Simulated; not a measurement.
**Stretching the Fe chain started as a zigzag**

Does stretching change the magnetism or the channel count of the Fe chain started as a zigzag?

Main program and level: unnamed code; DFT PBE, plane waves, PAW; relaxation of a chain's period, in the first sound run; inputs show where later runs differ.

### Step 1. Starting point

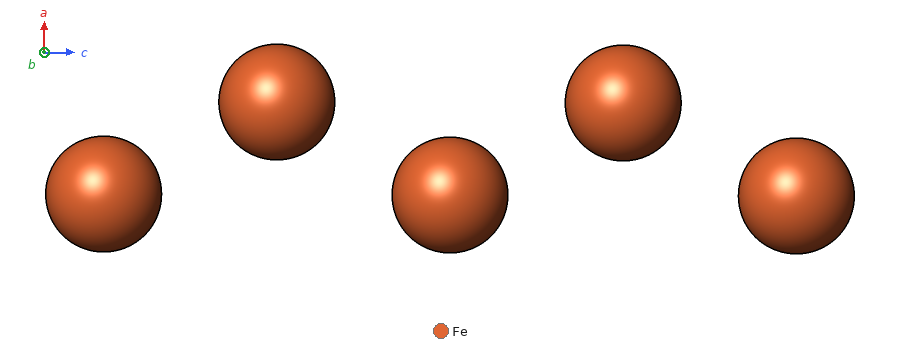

Start, viewed from the side, with the c axis across the page; iron orange. 1×1×2 cells are drawn. Some periodic images of atoms are drawn too.

The cell holds 2 atoms: 2 Fe. Cell: a = 9.000 Å, b = 7.500 Å, c = 4.429 Å, α = 90.0°, β = 90.0°, γ = 90.0°. Vacuum lies along a and b. The structure's axis is c.

### Step 2. Relaxation of atoms and period

Band widths follow the bond lengths, so the chain is relaxed first. The atoms and the third cell vector are free; the box across stays fixed as vacuum. Moments are seeded so that a magnetic state can form if it lies lower. A Fermi-Dirac smearing is set since the result may be a metal. The pressure printed is a third of the stress's trace over the whole box, vacuum included; only the stress along the axis is relaxed.

Input file input.yaml:

```yaml
crystal:
  lattice:
    - [9.0, 0.0, 0.0]
    - [0.0, 7.5, 0.0]
    - [0.0, 0.0, 4.4288651258]
  atoms:
    - { symbol: Fe, position: [0.434586962, 0.5, 0.0], spin: 3.0 }
    - { symbol: Fe, position: [0.565413038, 0.5, 0.5], spin: 3.0 }
magnetization:
  spin_polarized: true
kpoints:
  mp_grid: { grid: [1, 1, 19] }
scf:
  occupations: { method: fermi_dirac, width: 0.05 }
hamiltonian:
  xc: pbe
relax:
  cell: { fix: [a, b, alpha, beta, gamma] }
  max_steps: 60
```

Run with:

```sh
$ dft run input.yaml --threads 4 --pin off --max-ram 8192MiB --backend cpu --events-out ev --progress --plain --runs-dir out
```

Numbers of over 12 decimals in the logs are rounded to 6 here.

What it wrote:

```text
Engine: dft, aarch64-unknown-linux-gnu
Pseudopotentials: kind: paw
Pseudopotential: Fe, paw, valence charge 16, recommended cutoff 420 eV (normal), Fe.paw
Functional definition: PBE
  parameter kappa = 0.804
  parameter beta = 0.066725
  exchange = pbe_x(kappa = kappa, mu = beta*pi^2/3)
  correlation = pbe_c(beta = beta)
Crystal: 2 atoms, lattice volume = 298.948 Å³
Basis set: ecut = 420 eV, 5869 PW (Γ), exchange–correlation on 128×108×60 points (8 copies of the dense FFT grid, shifted against one another)
Bands: 23, of which v1, the nominal top of the filled ones, is band 16 counted from 1 (15 counted from 0)
Symmetry: 8 space group operations
Space group: Pmma (ITA 51), of the structure as read, at distance tolerance 6.7e-5 Å
Magnetic group: BNS 51.289 (UNI 387), of the structure as read, at distance tolerance 6.7e-5 Å
k-points: 10 of 19
Non-local potential: Fe, projectors of the file, l = 0: 3, l = 1: 2, l = 2: 3, l = 3: 1
PAW form: soft (Blöchl's): semilocal exchange-correlation on the pseudo side does not see the compensation charge
PAW one-centre angular grid: Fe, 590 points (default); XC on 64 Gauss nodes
Initial density: superposition of atomic densities (neutral atoms: chi_scale 0, normalization atom)
Starting moments: Σ|m| = 6 μB on 2 of 2 sites
Initial wavefunctions: pseudopotential atomic-orbital guess
Functional: x = pbe(κ = 0.804, μ = 0.219515), c = pbe(β = 0.066725)
SCF iter   1: F=—  HF=-8953.080755 eV  |F-HF|=—  |Δ(HF+E_count)|=         —  Δρ=2.69e-2 (↑2.69e-2 ↓1.53e-2)  dr2=4.22e0  dr2_m=6.37e-1  M=6.444 μB ∫|m|=6.475 μB  β_m=0.30  ethr=3.10e-3  ⟨swp⟩=6.0  Hψ=2244  notcnv=0
Mixer restart at iter 1: flushing history
preconditioner: auto → LDOS  [metal: Δε(μ)=0.002 eV  Ē_g=3.598 eV  σ=0.050 eV  W_gap=0.01  n_scr=38 (ndim 8)  ℏωp=8.6 eV  f_vac=0.685  D(μ)=8.92/eV (n_scr^D=72)]
spin=Collinear: LDOS preconditioning applied to the charge; magnetization (m = ρ↑ − ρ↓) channel mixes plain (no charge-response kernel on spin).
SCF iter   2: F=—  HF=-8953.456869 eV  |F-HF|=—  |Δ(HF+E_count)|=   3.76e-1  Δρ=1.51e-2 (↑1.51e-2 ↓1.19e-2)  dr2=1.56e0  dr2_m=3.20e-1  M=6.455 μB ∫|m|=6.525 μB  β_m=0.54  ethr=3.10e-3  ⟨swp⟩=3.0  Hψ=962  notcnv=0  defer=1
SCF iter   3: F=—  HF=-8954.226209 eV  |F-HF|=—  |Δ(HF+E_count)|=   7.69e-1  Δρ=3.84e-3 (↑3.84e-3 ↓2.53e-3)  dr2=5.99e-2  dr2_m=1.49e-2  M=6.444 μB ∫|m|=6.613 μB  β_m=0.57  ethr=3.10e-3  ⟨swp⟩=3.3  Hψ=867  notcnv=0  defer=1
SCF iter   4: F=—  HF=-8954.345030 eV  |F-HF|=—  |Δ(HF+E_count)|=         —  Δρ=2.03e-3 (↑1.53e-3 ↓2.03e-3)  dr2=1.64e-2  dr2_m=2.54e-3  M=6.435 μB ∫|m|=6.648 μB  β_m=0.57  ethr=1.87e-4  ⟨swp⟩=3.5  Hψ=1058  notcnv=0  defer=1
Mixer restart at iter 4: flushing history
SCF iter   5: F=—  HF=-8954.354982 eV  |F-HF|=—  |Δ(HF+E_count)|=   9.95e-3  Δρ=1.06e-3 (↑5.94e-4 ↓1.06e-3)  dr2=2.73e-3  dr2_m=1.02e-3  M=6.427 μB ∫|m|=6.649 μB  β_m=0.75  ethr=5.12e-5  ⟨swp⟩=2.0  Hψ=759  notcnv=0  defer=1
SCF iter   6: F=—  HF=-8954.362930 eV  |F-HF|=—  |Δ(HF+E_count)|=   7.95e-3  Δρ=7.42e-4 (↑6.27e-4 ↓7.42e-4)  dr2=3.00e-3  dr2_m=3.13e-4  M=6.426 μB ∫|m|=6.662 μB  β_m=0.80  ethr=8.52e-6  ⟨swp⟩=2.6  Hψ=881  notcnv=0  defer=1
SCF iter   7: F=—  HF=-8954.363732 eV  |F-HF|=—  |Δ(HF+E_count)|=   8.02e-4  Δρ=1.93e-4 (↑1.77e-4 ↓1.93e-4)  dr2=1.61e-4  dr2_m=2.41e-5  M=6.424 μB ∫|m|=6.668 μB  β_m=0.80  ethr=8.52e-6  ⟨swp⟩=2.0  Hψ=804  notcnv=0  defer=1
SCF iter   8: F=—  HF=-8954.363794 eV  |F-HF|=—  |Δ(HF+E_count)|=   6.20e-5  Δρ=1.13e-4 (↑1.13e-4 ↓7.06e-5)  dr2=5.40e-5  dr2_m=6.15e-6  M=6.425 μB ∫|m|=6.670 μB  β_m=0.83  ethr=5.02e-7  ⟨swp⟩=2.0  Hψ=721  notcnv=0  defer=1
SCF iter   9: F=—  HF=-8954.363808 eV  |F-HF|=—  |Δ(HF+E_count)|=   1.39e-5  Δρ=4.61e-5 (↑4.61e-5 ↓3.26e-5)  dr2=1.16e-5  dr2_m=9.86e-7  M=6.425 μB ∫|m|=6.670 μB  β_m=0.83  ethr=1.69e-7  ⟨swp⟩=2.0  Hψ=664  notcnv=0  defer=1
SCF iter  10: F=—  HF=-8954.363808 eV  |F-HF|=—  |Δ(HF+E_count)|=   5.14e-7  Δρ=6.18e-6 (↑2.25e-6 ↓6.18e-6)  dr2=8.42e-8  dr2_m=3.13e-8  M=6.425 μB ∫|m|=6.671 μB  β_m=0.87  ethr=3.62e-8  ⟨swp⟩=2.0  Hψ=721  notcnv=0  defer=1
SCF iter  11: F=-8954.363808 eV  HF=-8954.363808 eV  |F-HF|=2.40e-8  |Δ(HF+E_count)|=   2.73e-7  Δρ=2.49e-6 (↑2.49e-6 ↓1.66e-6)  dr2=3.14e-8  dr2_m=2.83e-9  M=6.425 μB ∫|m|=6.671 μB  ethr=2.63e-10  ⟨swp⟩=2.0  Hψ=1642  notcnv=0
SCF 1 converged in 11 iterations: F = -8954.363808 eV  dr2 = 3.14e-8
  greatest PAW one-centre occupation: 1.004 electrons in one spin orbital (limit 2), on the Fe atom at site 1 (counted from 0), in its partial waves of l = 1
relax step   1: F+E_penalty+E_count = -8954.36380780 eV  Δ(F+E_penalty+E_count) = +0.000e0 eV  max|allowed force component| = 9.076e-1 eV/Å  Δτ_max = 0.0000 Å  P = -1.181 GPa  Ω = 298.948 Å³  fix = [a, b, alpha, beta, gamma]  reactions: a -0.622, b -0.124 GPa  (11 SCF iters, dr2 threshold 1.00e-7 eV, accepted)
Crystal: 2 atoms, lattice volume = 286.155 Å³
Basis set: ecut = 420 eV, 5577 PW (Γ), exchange–correlation on 128×108×60 points (8 copies of the dense FFT grid, shifted against one another)
Initial density: handed on by an earlier stage of this run
Starting moments: Σ|m| = 6 μB on 2 of 2 sites; this step starts from the density that it was given
Initial wavefunctions: those handed on with the density
iter 1 solved again at ethr=1.60e-4 eV; its pass at ethr=3.10e-3 eV (dr2=5.12e-2 eV) is discarded
SCF iter   1: F=—  HF=-8954.648068 eV  |F-HF|=—  |Δ(HF+E_count)|=         —  Δρ=5.14e-3 (↑3.47e-3 ↓5.14e-3)  dr2=5.37e-2  dr2_m=2.97e-2  M=6.363 μB ∫|m|=6.544 μB  β_m=0.30  ethr=1.60e-4  ⟨swp⟩=1.5  Hψ=2846  notcnv=0
preconditioner: auto → LDOS  [metal: Δε(μ)=0.043 eV  Ē_g=3.781 eV  σ=0.050 eV  W_gap=0.21  n_scr=38 (ndim 8)  ℏωp=8.8 eV  f_vac=0.721  D(μ)=4.43/eV (n_scr^D=20)]
spin=Collinear: LDOS preconditioning applied to the charge; magnetization (m = ρ↑ − ρ↓) channel mixes plain (no charge-response kernel on spin).
SCF iter   2: F=—  HF=-8954.647894 eV  |F-HF|=—  |Δ(HF+E_count)|=   1.75e-4  Δρ=3.80e-3 (↑2.11e-3 ↓3.80e-3)  dr2=1.50e-2  dr2_m=1.67e-2  M=6.349 μB ∫|m|=6.529 μB  β_m=0.55  ethr=1.60e-4  ⟨swp⟩=2.1  Hψ=643  notcnv=0
SCF iter   3: F=—  HF=-8954.665404 eV  |F-HF|=—  |Δ(HF+E_count)|=   1.75e-2  Δρ=1.29e-3 (↑1.16e-3 ↓1.29e-3)  dr2=3.16e-3  dr2_m=2.48e-3  M=6.325 μB ∫|m|=6.506 μB  β_m=0.63  ethr=4.69e-5  ⟨swp⟩=3.1  Hψ=916  notcnv=0
SCF iter   4: F=—  HF=-8954.667284 eV  |F-HF|=—  |Δ(HF+E_count)|=   1.88e-3  Δρ=7.38e-4 (↑2.64e-4 ↓7.38e-4)  dr2=4.45e-4  dr2_m=5.79e-4  M=6.308 μB ∫|m|=6.488 μB  β_m=0.81  ethr=9.89e-6  ⟨swp⟩=2.5  Hψ=828  notcnv=0
[...]
relax step  10: F+E_penalty+E_count = -8956.34211650 eV  Δ(F+E_penalty+E_count) = -2.700e-1 eV  max|allowed force component| = 9.347e-2 eV/Å  Δτ_max = 0.0140 Å  P = -0.777 GPa  Ω = 184.592 Å³  energy of the carried Pulay correction = +6.630e-3 eV  fix = [a, b, alpha, beta, gamma]  reactions: a +0.263, b -0.155 GPa  (9 SCF iters, dr2 threshold 2.00e-7 eV, accepted)
relax step  11: F+E_penalty+E_count = -8956.46951255 eV  Δ(F+E_penalty+E_count) = -1.274e-1 eV  max|allowed force component| = 5.751e-2 eV/Å  Δτ_max = 0.0411 Å  P = +0.012 GPa  Ω = 169.644 Å³  energy of the carried Pulay correction = +7.734e-3 eV  fix = [a, b, alpha, beta, gamma]  reactions: a +0.035, b -0.165 GPa  (8 SCF iters, dr2 threshold 2.00e-7 eV, accepted)
relax step  12: F+E_penalty+E_count = -8956.46933337 eV  Δ(F+E_penalty+E_count) = +1.792e-4 eV  max|allowed force component| = 1.451e-1 eV/Å  Δτ_max = 0.0130 Å  P = +0.111 GPa  Ω = 170.644 Å³  energy of the carried Pulay correction = +7.658e-3 eV  fix = [a, b, alpha, beta, gamma]  (7 SCF iters, dr2 threshold 2.00e-7 eV, rejected (line search))
relax step  13: F+E_penalty+E_count = -8956.47014508 eV  Δ(F+E_penalty+E_count) = -6.325e-4 eV  max|allowed force component| = 2.539e-2 eV/Å  Δτ_max = 0.0034 Å  P = +0.004 GPa  Ω = 170.132 Å³  energy of the carried Pulay correction = +7.697e-3 eV  fix = [a, b, alpha, beta, gamma]  reactions: a +0.089, b -0.165 GPa  (11 SCF iters, accepted)
relax step  14: F+E_penalty+E_count = -8956.47030668 eV  Δ(F+E_penalty+E_count) = -1.616e-4 eV  max|allowed force component| = 1.394e-4 eV/Å  Δτ_max = 0.0027 Å  P = -0.011 GPa  Ω = 170.598 Å³  energy of the carried Pulay correction = +7.661e-3 eV  fix = [a, b, alpha, beta, gamma]  reactions: a +0.132, b -0.164 GPa  (7 SCF iters, dr2 threshold 4.03e-8 eV, accepted)
Basis set: ecut = 420 eV, 3347 PW (Γ), exchange–correlation on 128×108×36 points (8 copies of the dense FFT grid, shifted against one another)
Initial wavefunctions: pseudopotential atomic-orbital guess (no wavefunctions were taken with the density)
iter 1 solved again at ethr=1.86e-6 eV; its pass at ethr=3.10e-3 eV (dr2=5.95e-4 eV) is discarded
SCF iter   1: F=—  HF=-8956.465921 eV  |F-HF|=—  |Δ(HF+E_count)|=         —  Δρ=2.60e-4 (↑2.20e-4 ↓2.60e-4)  dr2=2.62e-4  dr2_m=4.51e-6  M=6.324 μB ∫|m|=6.577 μB  β_m=0.65  ethr=1.86e-6  ⟨swp⟩=3.0  Hψ=3293  notcnv=0
preconditioner: auto → LDOS  [metal: Δε(μ)=0.080 eV  Ē_g=4.741 eV  σ=0.050 eV  W_gap=0.34  n_scr=10 (ndim 8)  ℏωp=11.4 eV  f_vac=0.678  D(μ)=1.70/eV (n_scr^D=8)]
spin=Collinear: LDOS preconditioning applied to the charge; magnetization (m = ρ↑ − ρ↓) channel mixes plain (no charge-response kernel on spin).
SCF iter   2: F=—  HF=-8956.465941 eV  |F-HF|=—  |Δ(HF+E_count)|=   2.02e-5  Δρ=1.38e-4 (↑1.38e-4 ↓8.79e-5)  dr2=7.61e-5  dr2_m=1.77e-6  M=6.323 μB ∫|m|=6.576 μB  β_m=0.62  ethr=8.19e-7  ⟨swp⟩=1.9  Hψ=540  notcnv=0
SCF iter   3: F=—  HF=-8956.465942 eV  |F-HF|=—  |Δ(HF+E_count)|=   1.35e-6  Δρ=4.46e-5 (↑2.82e-5 ↓4.46e-5)  dr2=4.10e-6  dr2_m=4.93e-7  M=6.322 μB ∫|m|=6.575 μB  β_m=0.67  ethr=2.38e-7  ⟨swp⟩=1.6  Hψ=517  notcnv=0
SCF iter   4: F=—  HF=-8956.465946 eV  |F-HF|=—  |Δ(HF+E_count)|=   3.72e-6  Δρ=4.67e-5 (↑4.67e-5 ↓1.47e-5)  dr2=4.57e-6  dr2_m=5.39e-7  M=6.322 μB ∫|m|=6.575 μB  β_m=0.67  ethr=1.28e-8  ⟨swp⟩=2.0  Hψ=843  notcnv=0
SCF iter   5: F=—  HF=-8956.465947 eV  |F-HF|=—  |Δ(HF+E_count)|=   5.95e-7  Δρ=4.24e-6 (↑4.07e-6 ↓4.24e-6)  dr2=1.01e-7  dr2_m=1.64e-8  M=6.322 μB ∫|m|=6.575 μB  β_m=0.63  ethr=1.28e-8  ⟨swp⟩=2.0  Hψ=706  notcnv=0
SCF iter   6: F=—  HF=-8956.465947 eV  |F-HF|=—  |Δ(HF+E_count)|=   1.79e-9  Δρ=1.73e-6 (↑1.35e-6 ↓1.73e-6)  dr2=4.18e-9  dr2_m=2.26e-9  M=6.322 μB ∫|m|=6.575 μB  β_m=0.73  ethr=3.15e-10  ⟨swp⟩=2.0  Hψ=624  notcnv=0
SCF iter   7: F=—  HF=-8956.465947 eV  |F-HF|=—  |Δ(HF+E_count)|=   2.97e-8  Δρ=6.71e-7 (↑6.71e-7 ↓4.94e-7)  dr2=1.22e-9  dr2_m=1.60e-10  M=6.322 μB ∫|m|=6.575 μB  β_m=0.71  ethr=1.31e-11  ⟨swp⟩=2.4  Hψ=707  notcnv=0
SCF iter   8: F=—  HF=-8956.465948 eV  |F-HF|=—  |Δ(HF+E_count)|=   1.55e-6  Δρ=9.80e-8 (↑6.25e-8 ↓9.80e-8)  dr2=2.99e-11  dr2_m=3.98e-12  M=6.322 μB ∫|m|=6.575 μB  β_m=0.78  ethr=3.81e-12  ⟨swp⟩=3.2  Hψ=903  notcnv=0
SCF iter   9: F=-8956.465948 eV  HF=-8956.465948 eV  |F-HF|=1.04e-10  |Δ(HF+E_count)|=  7.35e-10  Δρ=3.00e-8 (↑2.32e-8 ↓3.00e-8)  dr2=1.52e-12  dr2_m=7.56e-13  M=6.322 μB ∫|m|=6.575 μB  ethr=1.00e-12  ⟨swp⟩=4.5  Hψ=1952  notcnv=0
SCF 15 converged in 9 iterations: F = -8956.465948 eV  dr2 = 1.52e-12
relax step  15: F+E_penalty+E_count = -8956.46594823 eV  Δ(F+E_penalty+E_count) = +4.358e-3 eV  max|allowed force component| = 1.011e-3 eV/Å  Δτ_max = 0.0000 Å  P = -0.013 GPa  Ω = 170.598 Å³  fix = [a, b, alpha, beta, gamma]  reactions: a +0.136, b -0.165 GPa  stress off target by 1.06e-2 GPa on what of the cell is left free  SCF on the basis re-selected at this cell (its energy is not comparable with the rows above)  (9 SCF iters)
basis re-selected at this cell: Δ(F+E_penalty+E_count) = +4.358e-3 eV, ΔP = -0.002 GPa vs the last step (what re-selecting the basis moved, of the pressure what is left beyond the Pulay correction that the steps carried, after the strain that the cell walked since its last selection, with what the two solves' SCF thresholds leave and, on support functions, any second-order correction that the steps lacked; it is no measure of the basis error at this ecutwfc). The dense FFT grid was sized anew with the basis: this SCF ran on 64×54×18 points, the steps before it on 64×54×30, so part of this shift can come from that change (see relax.cell in the input reference). [rest of the remark cut]
SCF converged after 9 iterations
Magnetization: 6.3222 μB (19.1611 up, 12.8389 down)
Absolute magnetization: 6.5760 μB (∫|ρ↑−ρ↓|, with the PAW one-centre terms)
Spin contamination: 0.0914 ħ² per cell (⟨S²⟩ above its minimum at these occupations)
Per-site moments (μB) at R_I (Å): [(2.790913, 0.922108), (2.790913, 0.922108)]
Free energy (F): -8956.465948 eV
Harris-Foulkes:  -8956.465948 eV  (|F-HF|=1.04e-10)
Internal energy: -8956.452240 eV  (E = F + TS)
E sigma→0 (E₀):  -8956.459094 eV
Entropy (-TS):   -0.013708 eV (-6.854 meV/atom)
Fermi energy:    -0.744409 eV
--- Per-component energies (eV) ---
  E_band       = -1040.061393
  E_kinetic    = 696.019459
  E_local      = -13036.642466  (includes V_loc(G=0)·N_el)
  E_nonlocal   = 452.444801
  E_hartree    = 5879.443496
  E_xc         = -228.815308
  E_vxc        = -293.987904  (∫ρ·V_xc dr)
  E_paw        = -2743.649043  (= ΣΔE_a)
  E_vpaw       = -616.783927  (= ΣTr[D̂ρ^β])
  E_aug_tail   = 0.001663  (compensation charges beyond the density's cutoff)
  E_ewald      = 24.745158
  E_smearing   = -0.013708  (= −TS)
  E_closure    = -0.000000  (closes the sum)
  Σ components = -8956.465948   (vs F -8956.465948, Δ=0.00e0)
--- Forces (eV/Å), atoms counted from 1 ---
  atom   1  Fe    -0.00101098     0.00000000     0.00000000
  atom   2  Fe     0.00101098     0.00000000     0.00000000
  max |Σ_I F_I| component: 0.00e0 eV/Å
--- Stress (GPa, compression-positive) ---
        0.135597       0.000000       0.000000
        0.000000      -0.165104       0.000000
        0.000000       0.000000      -0.010566
  P = ⅓ Tr σ = -0.0134 GPa (-0.134 kbar)
--- Relaxed structure (14 steps of the walk, 13 accepted, 1 SCFs on fresh bases) ---
  F+E_penalty+E_count = -8956.46594823 eV   max|allowed force component| = 1.011e-3 eV/Å   (the final SCF, on the basis selected at the relaxed cell)
  cell:  # Å, volume = 170.5979 Å³
    - [9.0, 0.0, 0.0]
    - [0.0, 7.5, 0.0]
    - [0.0, 0.0, 2.527376]
  atoms:
    - { symbol: Fe, position: [0.397558, 0.5, 0.0] }
    - { symbol: Fe, position: [0.602442, 0.5, 0.500000] }
```

It took 41 s on 4 threads of Arm Neoverse V2, shared host; peak memory 0.6 GiB.

Relaxation path:

```csv
step,energy less that of the first step (eV),largest force component (eV/Å),pressure (GPa),volume (Å³)
1,0.0000,0.9076,-1.18,298.95
2,-0.3045,0.5078,-0.86,286.15
3,-0.4166,0.5584,0.04,271.76
4,-0.4839,0.4163,-0.15,266.65
5,-0.5966,0.3865,-0.18,251.70
6,-0.7103,0.8539,-0.17,243.24
7,-1.0356,0.6902,-1.54,228.51
8,-1.3787,0.3101,-1.43,213.90
9,-1.7083,0.2197,-1.28,199.16
10,-1.9783,0.0935,-0.78,184.59
11,-2.1057,0.0575,0.01,169.64
12,-2.1055,0.1451,0.11,170.64
13,-2.1063,0.0254,0.00,170.13
14,-2.1065,0.0001,-0.01,170.60
15*,-2.1021,0.0010,-0.01,170.60
```

Relaxation steps marked * repeat the geometry before them on a plane-wave basis chosen anew for their cell, so energy and pressure can jump there. Relaxation step 12 was tried and not accepted.

Forces are held to the 8 operations that the run works with; a distortion that breaks them can't arise in this run.

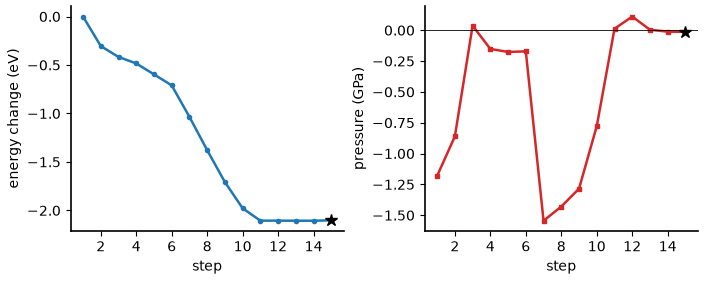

Energy and pressure along the relaxation. Stars mark steps on a basis chosen anew.

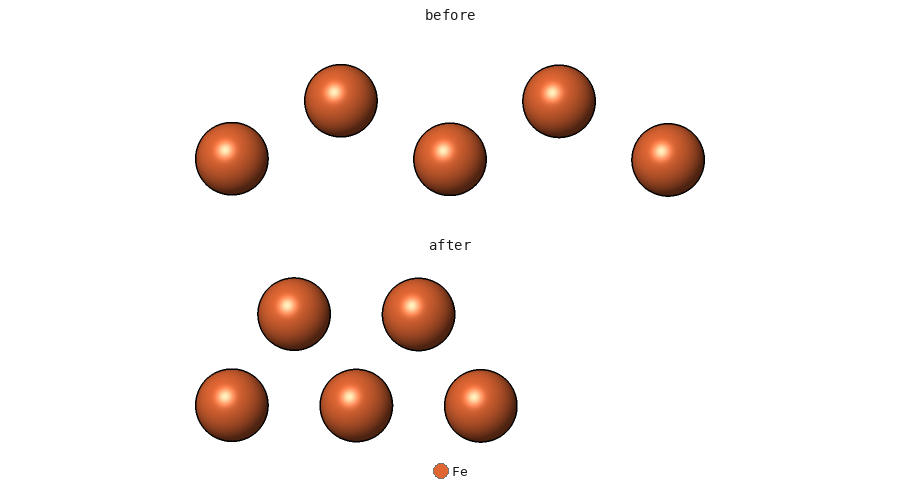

The structure before and after the relaxation, drawn at the same scale.

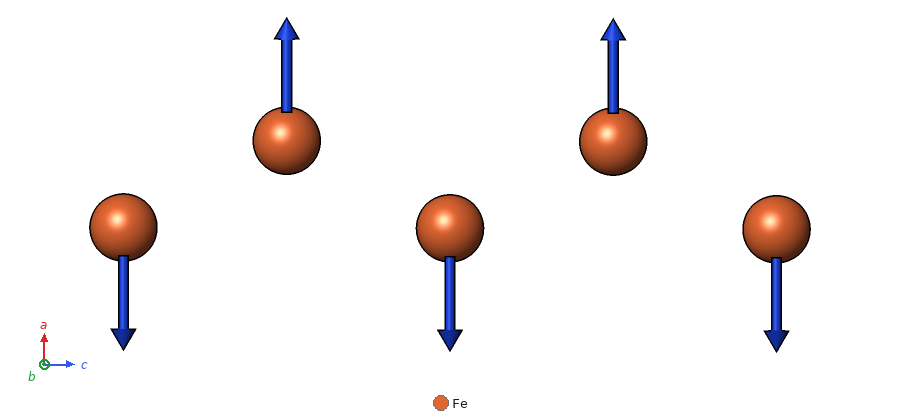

Displacements in the relaxation, exaggerated, measured against the changing cell; the longest in the cell stands for 0.33 Å. 1×1×2 cells are drawn. Some periodic images of atoms are drawn too.

| cell as run | before | after | change |
| --- | --- | --- | --- |
| c (Å) | 4.429 | 2.527 | -42.9 % |

The atoms that moved most (Å, along periodic axes as changes of fractional coordinates times the final cell, across vacuum about the mean position):

```
atom      dx     dy     dz  length
 Fe1  -0.333  0.000  0.000   0.333
 Fe2   0.333  0.000  0.000   0.333
```

Final coordinates:

```cif
data_structure
_symmetry_space_group_name_H-M 'P 1'
_symmetry_Int_Tables_number 1
_cell_length_a 9.0000
_cell_length_b 7.5000
_cell_length_c 2.5274
_cell_angle_alpha 90.000
_cell_angle_beta 90.000
_cell_angle_gamma 90.000
_cell_volume 170.60
loop_
_atom_site_label
_atom_site_type_symbol
_atom_site_fract_x
_atom_site_fract_y
_atom_site_fract_z
_atom_site_occupancy
Fe1 Fe 0.39756 0.50000 0.00000 1
Fe2 Fe 0.60244 0.50000 0.50000 1
```

Numbers from this step:

| Quantity | Value |
| --- | --- |
| energy at zero smearing | -8956.4591 eV |
| total moment | 6.322 μB |
| absolute moment | 6.576 μB |
| cell length along the wire | 2.527 Å |

Site moment by atom:

```csv
atom,site moment (μB)
Fe1,2.79
Fe2,2.79
```

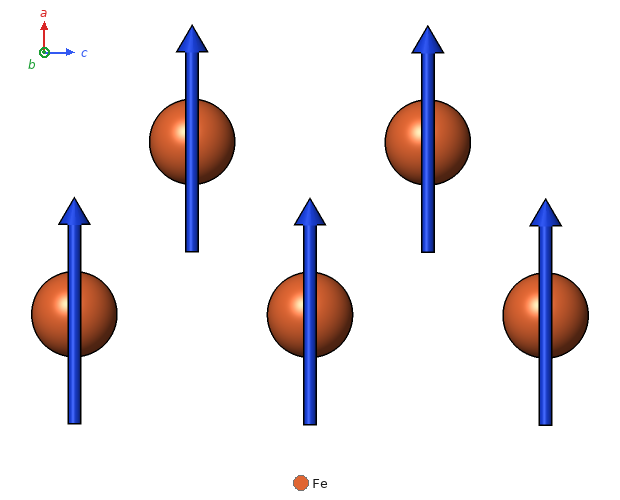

Site moment as arrows, the longest 2.79 μB. Up and down stand for the sign. Arrows give size and sign along the axis of quantisation, drawn up and down the page. 1×1×2 cells are drawn. Some periodic images of atoms are drawn too.

The cell's length comes to 2.527 Å with an absolute moment of 6.58 μB a cell. That is -43 % against the start, more than a small adjustment.

[end of part 1 of 4]

[Logs are printed without paths, hosts, clocks, repeated set-up lines and the standing remarks that a program may print on its own settings, such as how far it seeks lower states.]

[Hosts, paths, dates, database ids (printed as entryN), source tags and the programs' standing remarks are cut or masked in the printed files.]
